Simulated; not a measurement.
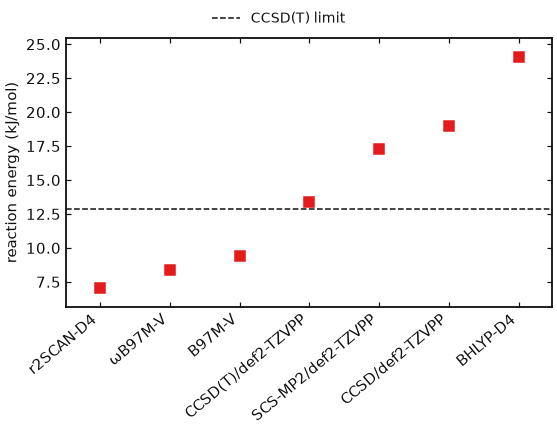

Electronic reaction energy of BSiH₃ClF (B[SiH](F)Cl) + CH₃BrSi (C[Si]Br) [singlet] → BSiH₃BrCl (B[SiH](Cl)Br) + CH₃FSi (C[Si]F) [singlet] (SMILES in brackets) at several levels (functionals in def2-TZVPP unless a basis is named), isolated molecules at PBE0-D4 triple-zeta geometries, minima by their frequencies, no zero-point or thermal terms. The line is frozen-core CCSD(T) at the basis limit (MP2 extrapolated from triple and quadruple zeta, plus CCSD(T) less MP2 in a smaller set). The distance of CCSD(T)/def2-TZVPP, SCS-MP2/def2-TZVPP and CCSD/def2-TZVPP to the limit includes basis error.

Q: Which level comes closest to the line (CCSD(T) limit), and which misses most?

A: Closest CCSD(T)/def2-TZVPP (13.4 kJ/mol), against 12.8 kJ/mol; farthest BHLYP-D4 (24.1 kJ/mol).

Q: What range do the values span, the line included?

A: From 7.0 kJ/mol (r2SCAN-D4) to 24.1 kJ/mol (BHLYP-D4).

Note: no scalar relativity up to krypton; outer-core shells are correlated without core-valence functions, which makes the correlated values less sure.
